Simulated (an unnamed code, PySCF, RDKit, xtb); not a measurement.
# Which structure has the formula AlSiHSO?, part 2 of 2

Only the formula AlSiHSO is given. Aim: find the structure of lowest free energy at 298.15 K, then its properties.

xtb, the unnamed code and PySCF; isolated molecules.

## Step 10: c672a at CCSD(T)/def2-TZVP

input.yaml reads:

```yaml
crystal:
  periodic: [false, false, false]
  atoms:
    - symbol: Al
      position_ang: [-0.498187, 0.558774, 3.038422]
    - symbol: O
      position_ang: [-0.963484, 0.809847, 1.375415]
    - symbol: S
      position_ang: [-3.629504, 0.357271, -0.363335]
    - symbol: Si
      position_ang: [-1.779657, 0.885416, -0.038926]
    - symbol: H
      position_ang: [-0.843180, 1.437735, -1.048470]
basis:
  gaussian: {orbitals: def2-TZVP}
correlation: {method: ccsd_t, frozen_orbitals: {O: 1, Si: 5, H: 0, Al: 5, S: 5}}
```

Started as:

```bash
$ dft run input.yaml --threads 1 --pin off --max-ram 2610MiB --events-out events.jsonl --progress --plain --runs-dir runs
```

The program printed, shortened:

```text
Warning: RAYON_NUM_THREADS=1 ignored (pool sized by the plan → 1); use --threads N
Functional definition: HF
  name "HF"
[...]
918 factors; integrals over basis functions are off by at most 7.7e-4 eV
[...]
mean field -27320.55610721 eV, -1004.0119184019 hartree, gradient 1.6e-6 eV, S^2 0.000000; 0 other end points of the search recorded, 0 dependent functions left out
16 core orbitals not correlated: weight in the atoms' cores, before any rotation towards them, 1.000 or more for the frozen orbitals, at most 0.000 for the correlated occupied ones
reference -27320.55610721 eV, -1004.0119184019 hartree; 10, 10 occupied and 122, 122 virtual orbitals, 918 factors
second order -15.09752758 eV of doubles, -0.00000000 eV of singles
cycle   1  -15.34017665 eV  change   -2.4e-1 eV  update   1.2e-1
[...]
cycle  10  -15.93449809 eV  change    5.1e-6 eV  update   2.0e-5
perturbative correction -0.74610004 eV, -0.0274186707 hartree
Total energy: -27337.23670534 eV, -1004.6249190765 hartree
```

It took 25 s on 1 thread of Arm Neoverse V1, shared host; peak memory 0.8 GiB.

## Step 11: Putting it together

Energies in kcal/mol from c019a; G adds the thermal terms to the CCSD(T)/def2-TZVP energy. The columns left of the relaxed level are at the tight-binding geometries.

| label | SMILES | spin | r2SCAN-D4/def2-SVP | B3LYP-D3(BJ)/def2-SVP | HF/def2-TZVP | MP2/def2-TZVP | CCSD(T)/def2-TZVP | G | share at equilibrium | T1 |
| --- | --- | --- | --- | --- | --- | --- | --- | --- | --- | --- |
| c019a | [O]1[AlH][S][Si]1 ‡ | singlet | 0.0 | 0.0 | 0.0 | 0.0 | 0.0 | 0.0 | 100.0 % | 0.016 |
| c672a | [Al][O][SiH]=S | singlet | 12.2 | 9.0 | 6.9 | 12.8 | 11.7 | 11.2 | < 0.1 % | 0.017 |
| c019at | [O]1[AlH][S][Si]1 ‡ | triplet | 54.8 | 59.7 | 43.2 | 59.1 | 59.9 | 59.2 | < 0.1 % | 0.022 |

‡ marks the bonded skeleton alone, with all bonds drawn single: no Lewis structure was assigned that passes a check against the bond lengths.

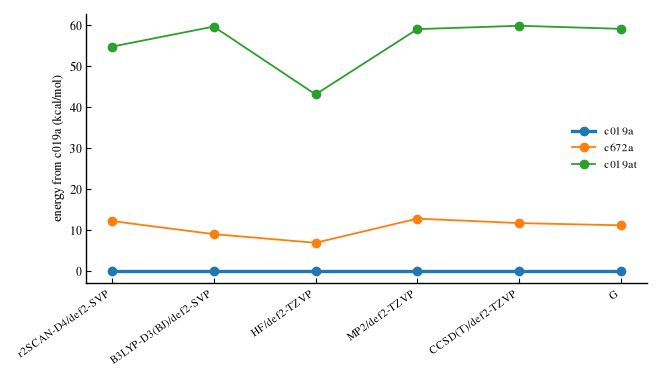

The finalists at each level, measured from c019a.

Lowest found: c019a, `[O]1[AlH][S][Si]1` ‡, a singlet of point group Cs. Bond lengths: Al1–O2 1.756 Å, Al1–S3 2.183 Å, O2–Si4 1.685 Å, S3–Si4 2.266 Å, Al1–H5 1.569 Å. Angles: Al1–O2–Si4 100.1°, O2–Al1–S3 94.0°, Al1–S3–Si4 72.8°, O2–Si4–S3 93.1°, O2–Al1–H5 127.4°, S3–Al1–H5 138.5°.

```xyz
5

Al   -0.9461    0.4695    0.9199
O    -2.0374    0.1448   -0.4174
S    -1.9155    2.3502    1.4556
Si   -3.0320    1.5020   -0.3243
H     0.2548   -0.4145    1.4067
```

‡ marks the bonded skeleton alone, with all bonds drawn single: no Lewis structure was assigned that passes a check against the bond lengths.

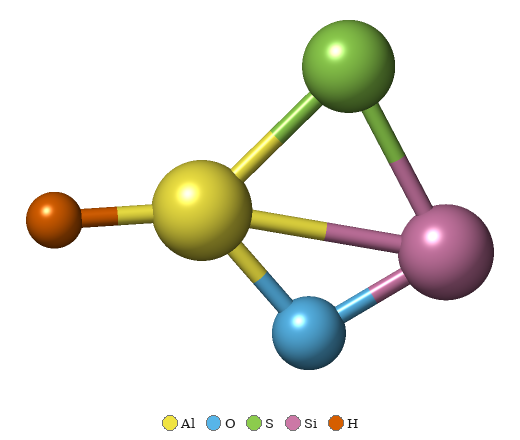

The lowest structure found, seen from a chosen angle (aluminium yellow, oxygen blue, sulfur green, silicon pink, hydrogen orange).

## Step 12: Density, orbitals and dipole (PBE0/def2-TZVPD)

input.yaml reads:

```yaml
crystal:
  periodic: [false, false, false]
  atoms:
    - {symbol: Al, position_ang: [-0.946135, 0.469453, 0.919942]}
    - {symbol: O, position_ang: [-2.037440, 0.144827, -0.417372]}
    - {symbol: S, position_ang: [-1.915454, 2.350177, 1.455556]}
    - {symbol: Si, position_ang: [-3.031987, 1.501959, -0.324347]}
    - {symbol: H, position_ang: [0.254766, -0.414540, 1.406651]}
basis:
  gaussian:
    orbitals: def2-TZVPD
output: {forces: true, orbitals: {seedname: orbitals}}
hamiltonian:
  xc: {name: PBE0}
```

Started as:

```bash
$ dft run input.yaml --threads 1 --pin off --max-ram 2610MiB --events-out events.jsonl --progress --plain --runs-dir runs
```

The program printed, shortened:

```text
Warning: RAYON_NUM_THREADS=1 ignored (pool sized by the plan → 1); use --threads N
Functional definition: PBE0
  name "PBE0"
[...]
1140 factors; their error is unknown
[...]
mean field -27365.88318587 eV, -1005.6776578190 hartree, gradient 4.6e-5 eV, S^2 0.000000; 0 other end points of the search recorded, 0 dependent functions left out
[...]
reference -27365.88322532 eV, -1005.6776592688 hartree; 26, 26 occupied and 155, 155 virtual orbitals, 1140 factors
Total energy: -27365.88322532 eV, -1005.6776592688 hartree
Atom 0 at    -0.946135     0.469453     0.919942 Å, force    -0.516984     0.189905    -0.357245 eV/Å
Atom 1 at    -2.037440     0.144827    -0.417372 Å, force    -0.199891     0.568822     0.251461 eV/Å
Atom 2 at    -1.915454     2.350177     1.455556 Å, force    -0.097379    -0.246773    -0.294169 eV/Å
Atom 3 at    -3.031987     1.501959    -0.324347 Å, force     0.810775    -0.520929     0.390359 eV/Å
Atom 4 at     0.254766    -0.414540     1.406651 Å, force     0.003479     0.008974     0.009594 eV/Å
Dipole moment:     0.193229    -0.198818     0.032710 e Å
```

Wall time 11 s (1 thread of Arm Neoverse V1, shared host).

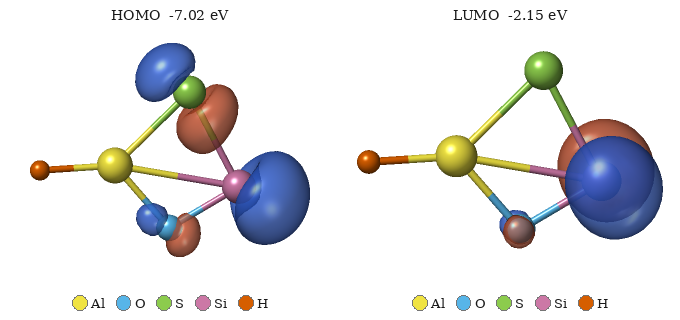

Frontier orbitals of this run, surfaces at ±0.2 Å^-3/2.

## Step 13: Frequencies after a tight-binding relaxation (GFN2-xTB)

start.xyz reads:

```xyz
5
c019a
Al    -0.946135     0.469453     0.919942
O     -2.037440     0.144827    -0.417372
S     -1.915454     2.350177     1.455556
Si    -3.031987     1.501959    -0.324347
H      0.254766    -0.414540     1.406651
```

Started as:

```bash
$ xtb start.xyz --gfn 2 --ohess tight
```

The program printed, shortened:

```text
* xtb version 6.7.1
[...]
          :  # basis functions                  35          :
[...]
          :  # electrons                        20          :
[...]
          :  Hamiltonian                  GFN2-xTB          :
[...]
          :  net charge                          0          :
          :  unpaired electrons                  0          :
[...]
   *** convergence criteria satisfied after 15 iterations ***
[...]
   *** GEOMETRY OPTIMIZATION CONVERGED AFTER 10 ITERATIONS ***
[...]
   *** convergence criteria satisfied after 3 iterations ***
[...]
         ::                     SUMMARY                     ::
         :::::::::::::::::::::::::::::::::::::::::::::::::::::
         :: total energy             -10.731240018067 Eh    ::
         :: gradient norm              0.000073280187 Eh/a0 ::
         :: HOMO-LUMO gap              2.501882724631 eV    ::
         ::.................................................::
         :: SCC energy               -10.778177088441 Eh    ::
         :: -> isotropic ES            0.067527183229 Eh    ::
         :: -> anisotropic ES         -0.000504917350 Eh    ::
         :: -> anisotropic XC         -0.006554619105 Eh    ::
         :: -> dispersion             -0.004022526543 Eh    ::
         :: repulsion energy           0.046937070374 Eh    ::
         :: add. restraining           0.000000000000 Eh    ::
         :: total charge              -0.000000000000 e     ::
         :::::::::::::::::::::::::::::::::::::::::::::::::::::
[...]
        10        2.0000           -0.3667706              -9.9803 (HOMO)
        11                         -0.2748281              -7.4785 (LUMO)
[...]
     #   Z          covCN         q      C6AA      α(0)
     1  13          3.261     0.446    91.672    19.510
     2   8          1.503    -0.456    22.093     6.339
     3  16          1.657    -0.426   159.879    21.286
     4  14          2.387     0.554   174.055    28.710
     5   1          0.887    -0.118     6.266     3.918
[...]
          | TOTAL ENERGY              -10.731240018064 Eh   |
          | TOTAL ENTHALPY            -10.712165871705 Eh   |
          | TOTAL FREE ENERGY         -10.747636497886 Eh   |
          | GRADIENT NORM               0.000073182665 Eh/α |
[...]
```

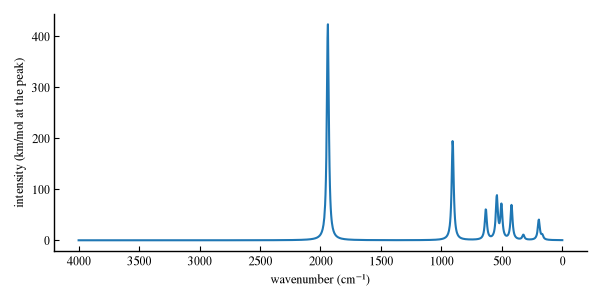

Harmonic infrared spectrum, unscaled, lines broadened by 10 cm⁻¹.

## Step 14: Electronic excitations (TD-B3LYP/def2-SVPD)

An in-house driver calls PySCF's response routines at TD-B3LYP/def2-SVPD; it has no typed input.

The program printed:

```text
coarse grid: 6584 points
cycle   1  E = -1005.4819926112  dE =  3.905e-01  |g| = 8.987e-01  |ddm| = 2.769e+00
cycle   2  E = -1004.6541286797  dE =  8.279e-01  |g| = 2.108e+00  |ddm| = 2.891e+00
cycle   3  E = -1005.6274222248  dE = -9.733e-01  |g| = 2.950e-01  |ddm| = 2.128e+00
cycle   4  E = -1005.6504799210  dE = -2.306e-02  |g| = 1.379e-01  |ddm| = 6.223e-01
cycle   5  E = -1005.6570375400  dE = -6.558e-03  |g| = 1.924e-02  |ddm| = 2.167e-01
cycle   6  E = -1005.6571605437  dE = -1.230e-04  |g| = 6.889e-03  |ddm| = 4.148e-02
cycle   7  E = -1005.6571778251  dE = -1.728e-05  |g| = 9.833e-04  |ddm| = 1.108e-02
cycle   8  E = -1005.6571781743  dE = -3.491e-07  |g| = 1.920e-04  |ddm| = 1.796e-03
final grid: 52144 points
cycle   9  E = -1005.7789982384  dE = -4.803e-06  |g| = 1.061e-03  |ddm| = 1.450e-02
cycle  10  E = -1005.7789979044  dE =  3.339e-07  |g| = 1.672e-03  |ddm| = 2.616e-03
cycle  11  E = -1005.7789984563  dE = -5.518e-07  |g| = 3.346e-04  |ddm| = 1.675e-03
cycle  12  E = -1005.7789984775  dE = -2.127e-08  |g| = 1.191e-04  |ddm| = 5.178e-04
cycle  13  E = -1005.7789984821  dE = -4.564e-09  |g| = 2.668e-05  |ddm| = 2.002e-04
cycle  14  E = -1005.7789984823  dE = -2.528e-10  |g| = 4.964e-06  |ddm| = 4.471e-05
converged SCF energy = -1005.7789984823

Static polarisability (au): isotropic 76.374, principal 59.526 77.644 91.951

Singlet excitations
state   eV       nm        f      main configurations
  1   3.7308    332.3   0.01872   H->L 0.98
  2   4.3045    288.0   0.02076   H-1->L 0.96
  3   4.7062    263.4   0.00292   H->L+1 0.92
  4   4.8444    255.9   0.00458   H-2->L 0.92
  5   5.2712    235.2   0.01429   H->L+2 0.82, H-1->L+1 0.09
  6   5.4807    226.2   0.08994   H->L+3 0.79, H->L+2 0.12
  7   5.6251    220.4   0.02227   H-1->L+1 0.72, H->L+4 0.08
  8   5.7407    216.0   0.02287   H-1->L+2 0.96

Triplet excitations (Tamm-Dancoff, eV): 2.5648 3.8564 4.5577
```

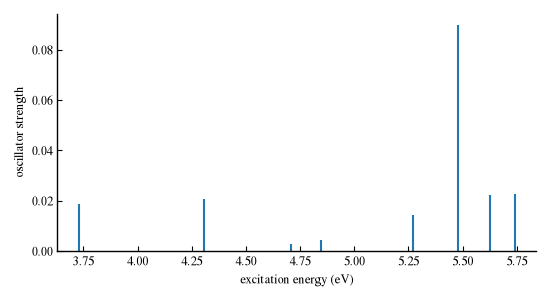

Vertical excitations as sticks.

The roots found:

| excited state | energy (eV) | strength |
| --- | --- | --- |
| 1 | 3.731 | 0.0187 |
| 2 | 4.304 | 0.0208 |
| 3 | 4.706 | 0.0029 |
| 4 | 4.844 | 0.0046 |
| 5 | 5.271 | 0.0143 |
| 6 | 5.481 | 0.0899 |
| 7 | 5.625 | 0.0223 |
| 8 | 5.741 | 0.0229 |

## Step 15: NMR shieldings (GIAO PBE0/pcSseg-1)

An in-house driver calls PySCF's response routines at GIAO PBE0/pcSseg-1; it has no typed input.

The program printed:

```text
coarse grid: 6584 points
cycle   1  E = -1005.3718027168  dE =  3.952e-01  |g| = 8.739e-01  |ddm| = 2.425e+00
cycle   2  E = -1004.8312606393  dE =  5.405e-01  |g| = 1.813e+00  |ddm| = 1.838e+00
cycle   3  E = -1005.5065026050  dE = -6.752e-01  |g| = 2.630e-01  |ddm| = 1.346e+00
cycle   4  E = -1005.5251529793  dE = -1.865e-02  |g| = 1.034e-01  |ddm| = 4.237e-01
cycle   5  E = -1005.5283215108  dE = -3.169e-03  |g| = 1.501e-02  |ddm| = 1.377e-01
cycle   6  E = -1005.5283824183  dE = -6.091e-05  |g| = 5.181e-03  |ddm| = 2.590e-02
cycle   7  E = -1005.5283907973  dE = -8.379e-06  |g| = 5.800e-04  |ddm| = 7.324e-03
final grid: 52144 points
cycle   8  E = -1005.5619199201  dE = -3.870e-06  |g| = 7.305e-03  |ddm| = 1.410e-02
cycle   9  E = -1005.5619044706  dE =  1.545e-05  |g| = 1.158e-02  |ddm| = 1.410e-02
cycle  10  E = -1005.5619297477  dE = -2.528e-05  |g| = 1.450e-03  |ddm| = 8.331e-03
cycle  11  E = -1005.5619302353  dE = -4.876e-07  |g| = 1.800e-04  |ddm| = 1.493e-03
cycle  12  E = -1005.5619302474  dE = -1.204e-08  |g| = 3.596e-05  |ddm| = 3.203e-04
cycle  13  E = -1005.5619302478  dE = -4.038e-10  |g| = 9.143e-06  |ddm| = 5.188e-05
converged SCF energy = -1005.5619302478

GIAO shielding tensors (ppm)
atom      isotropic    diamagn.    paramagn.     s11        s22        s33       span
  0 Al     371.034     795.848    -424.813    274.071    352.666    486.367    212.295
  1 O      -35.958     395.575    -431.533   -203.691    -95.762    191.579    395.271
  2 S      295.642    1059.379    -763.737   -110.204    369.385    627.744    737.949
  3 Si      65.425     875.132    -809.707   -315.961    200.479    311.756    627.717
  4 H       25.703      28.058      -2.355     22.130     22.820     32.160     10.030
```

Isotropic shieldings (absolute, not shifts):

| atoms | shielding (ppm) |
| --- | --- |
| Al1 | 371.0 |
| O2 | -36.0 |
| S3 | 295.6 |
| Si4 | 65.4 |
| H5 | 25.70 |

## Step 16: The cation at the same geometry (PBE0/def2-TZVPD)

input.yaml reads:

```yaml
crystal:
  periodic: [false, false, false]
  atoms:
    - symbol: Al
      position_ang: [-0.946135, 0.469453, 0.919942]
    - symbol: O
      position_ang: [-2.037440, 0.144827, -0.417372]
    - symbol: S
      position_ang: [-1.915454, 2.350177, 1.455556]
    - symbol: Si
      position_ang: [-3.031987, 1.501959, -0.324347]
    - symbol: H
      position_ang: [0.254766, -0.414540, 1.406651]
basis:
  gaussian: {orbitals: def2-TZVPD}
total_charge: 1
magnetization: {spin_polarized: true, initial_magnetization: 1}
hamiltonian: {xc: pbe0}
```

Started as:

```bash
$ dft run input.yaml --threads 1 --pin off --max-ram 2610MiB --events-out events.jsonl --progress --plain --runs-dir runs
```

The program printed:

```text
Warning: RAYON_NUM_THREADS=1 ignored (pool sized by the plan → 1); use --threads N
[... 2 set-up lines as earlier in the session ...]
  parameter a = 0.25
  parameter kappa = 0.804
  parameter beta = 0.06672455060314922
  exchange = (1 - a)*pbe_x(kappa = kappa, mu = beta*pi^2/3) + a*exact_x
  correlation = pbe_c(beta = beta)
1140 factors; their error is unknown
mean field evaluation 1: about -27340.5865 eV, gradient 6.7e1 eV
mean field evaluation 2: about -27189.0576 eV, gradient 1.5e2 eV
mean field evaluation 4: about -27354.6817 eV, gradient 2.0e1 eV
mean field evaluation 8: about -27356.8258 eV, gradient 1.4e-1 eV
mean field evaluation 16: about -27356.8792 eV, gradient 2.2e-3 eV
mean field -27356.87918287 eV, -1005.3467668117 hartree, gradient 3.0e-5 eV, S^2 0.760980; 2 other end points of the search recorded, 0 dependent functions left out
reference -27356.87921886 eV, -1005.3467681343 hartree; 26, 25 occupied and 155, 156 virtual orbitals, 1140 factors
Total energy: -27356.87921886 eV, -1005.3467681343 hartree
```

Run time: 22 s. Hardware: 1 thread of Arm Neoverse V1, shared host; peak memory 0.51 GiB.

Difference from the parent: 9.00 eV.

## Step 17: The anion at the same geometry (PBE0/def2-TZVPD)

input.yaml reads:

```yaml
crystal:
  periodic: [false, false, false]
  atoms:
    - {symbol: Al, position_ang: [-0.946135, 0.469453, 0.919942]}
    - {symbol: O, position_ang: [-2.037440, 0.144827, -0.417372]}
    - {symbol: S, position_ang: [-1.915454, 2.350177, 1.455556]}
    - {symbol: Si, position_ang: [-3.031987, 1.501959, -0.324347]}
    - {symbol: H, position_ang: [0.254766, -0.414540, 1.406651]}
basis:
  gaussian: {orbitals: def2-TZVPD}
total_charge: -1
magnetization: {spin_polarized: true, initial_magnetization: 1}
hamiltonian: {xc: {name: PBE0}}
scf: {lower_state_search: "off"}
```

Started as:

```bash
$ dft run input.yaml --threads 1 --pin off --max-ram 2610MiB --events-out events.jsonl --progress --plain --runs-dir runs
```

The program printed, shortened:

```text
Warning: RAYON_NUM_THREADS=1 ignored (pool sized by the plan → 1); use --threads N
[... 2 set-up lines as earlier in the session ...]
[...]
1140 factors; their error is unknown
[...]
mean field -27366.40491762 eV, -1005.6968311070 hartree, gradient 8.6e-6 eV, S^2 0.761847; 0 other end points of the search recorded, 0 dependent functions left out
reference -27366.40495330 eV, -1005.6968324183 hartree; 27, 26 occupied and 154, 155 virtual orbitals, 1140 factors
Total energy: -27366.40495330 eV, -1005.6968324183 hartree
Checks for a lower state left out: stability, starts, cluster_reference, orbital_swaps, neighbouring_geometries, increment
```

Wall time 9.6 s (1 thread of Arm Neoverse V1, shared host).

Parent less the species with the added electron: 0.52 eV.

## Step 18: The triplet at the same geometry (PBE0/def2-TZVPD)

input.yaml reads:

```yaml
crystal:
  periodic: [false, false, false]
  atoms:
    - symbol: Al
      position_ang: [-0.946135, 0.469453, 0.919942]
    - symbol: O
      position_ang: [-2.037440, 0.144827, -0.417372]
    - symbol: S
      position_ang: [-1.915454, 2.350177, 1.455556]
    - symbol: Si
      position_ang: [-3.031987, 1.501959, -0.324347]
    - symbol: H
      position_ang: [0.254766, -0.414540, 1.406651]
basis:
  gaussian: {orbitals: def2-TZVPD}
hamiltonian: {xc: pbe0}
magnetization: {spin_polarized: true, initial_magnetization: 2}
```

Started as:

```bash
$ dft run input.yaml --threads 1 --pin off --max-ram 2610MiB --events-out events.jsonl --progress --plain --runs-dir runs
```

The program printed, shortened:

```text
Warning: RAYON_NUM_THREADS=1 ignored (pool sized by the plan → 1); use --threads N
[... 7 set-up lines as earlier in the session ...]
1140 factors; their error is unknown
mean field evaluation 1: about -27356.3050 eV, gradient 4.4e1 eV
mean field evaluation 2: about -27302.7330 eV, gradient 1.1e2 eV
mean field evaluation 4: about -27362.7995 eV, gradient 1.0e1 eV
mean field evaluation 8: about -27363.3852 eV, gradient 1.8e-1 eV
mean field evaluation 16: about -27363.4386 eV, gradient 4.4e-4 eV
mean field -27363.43855070 eV, -1005.5878191335 hartree, gradient 7.9e-5 eV, S^2 2.004776; 0 other end points of the search recorded, 0 dependent functions left out
reference -27363.43858909 eV, -1005.5878205442 hartree; 27, 25 occupied and 154, 156 virtual orbitals, 1140 factors
Total energy: -27363.43858909 eV, -1005.5878205442 hartree
```

Run time: 15 s. Hardware: 1 thread of Arm Neoverse V1, shared host; peak memory 0.51 GiB.

It lies 2.44 eV above the singlet.

## Step 19: Stability of the closed-shell solution (PBE0/def2-SVP)

input.py reads:

```python
from pyscf import gto, dft

mol = gto.M(
    atom='''
Al    -0.946135     0.469453     0.919942
O     -2.037440     0.144827    -0.417372
S     -1.915454     2.350177     1.455556
Si    -3.031987     1.501959    -0.324347
H      0.254766    -0.414540     1.406651
''',
    verbose=3,
    basis='def2-svp',
    max_memory=1860,
)

calc0 = dft.RKS(mol, xc='pbe0')
calc0 = calc0.density_fit(auxbasis='def2-universal-jkfit')
calc0.max_cycle = 100
calc0.grids.level = 3
calc0.kernel()
if not calc0.converged:
    calc0 = calc0.newton().run(calc0.mo_coeff, calc0.mo_occ)

etot = calc0.e_tot
print('E = %.10f Eh' % etot)
mo_i, mo_e, stable_i, stable_e = calc0.stability(internal=True, external=True, return_status=True)
print('stable: internal', stable_i, 'external', stable_e)
```

Started as:

```bash
$ OMP_NUM_THREADS=1 python input.py
```

The program printed:

```text
converged SCF energy = -1005.25245887096
E = -1005.2524588710 Eh
<class 'pyscf.df.df_jk.DFRKS'> wavefunction is stable in the internal stability analysis
<class 'pyscf.df.df_jk.DFRKS'> wavefunction is stable in the real -> complex stability analysis
<class 'pyscf.df.df_jk.DFRKS'> wavefunction is stable in the RHF/RKS -> UHF/UKS stability analysis
stable: internal True external True
```

## Step 20: Results

What follows sums up all 2 parts.

| quantity | value |
| --- | --- |
| lowest structure found | [O]1[AlH][S][Si]1 ‡, singlet, Cs |
| next finalist | [Al][O][SiH]=S, singlet, 11.2 kcal/mol higher in G |
| share at equilibrium, among the finalists | 100.0 % |
| funnel | 70 starts, 41 minima at GFN2-xTB, 7 screening runs, 3 relaxed, 3 ranked |
| harmonic wavenumbers, lowest and highest (B3LYP-D3(BJ)/def2-SVP) | 163 and 1995 cm⁻¹ |
| rotational constants, same geometry | 0.1642, 0.1547, 0.07967 cm⁻¹ |
| dipole moment (PBE0/def2-TZVPD) | 1.34 D |
| HOMO energy (PBE0/def2-TZVPD) | -7.02 eV |
| LUMO energy (PBE0/def2-TZVPD) | -2.15 eV |
| HOMO–LUMO gap (PBE0/def2-TZVPD) | 4.88 eV |
| lowest excitation (TD-B3LYP/def2-SVPD) | 3.73 eV (f = 0.019) |
| strongest of the states computed, same level | 5.48 eV (f = 0.090) |
| lowest triplet excitation, same level, Tamm-Dancoff | 2.56 eV |
| vertical ionisation energy | 9.00 eV |
| vertical electron affinity | 0.52 eV |
| vertical triplet less singlet | +2.44 eV |

The search ends on `[O]1[AlH][S][Si]1` ‡. Among the finalists first place is clear (11.2 kcal/mol); structures outside the list aren't covered. r2SCAN-D4/def2-SVP, B3LYP-D3(BJ)/def2-SVP, HF/def2-TZVP and MP2/def2-TZVP already put its bonding pattern lowest among the structures in one piece. Lowest found is not proven lowest: the search is finite, and each finalist counts with one conformer. The lowest isomer need not be the one that is made and kept in a bottle, which depends on barriers.

‡ marks the bonded skeleton alone, with all bonds drawn single: no Lewis structure was assigned that passes a check against the bond lengths.
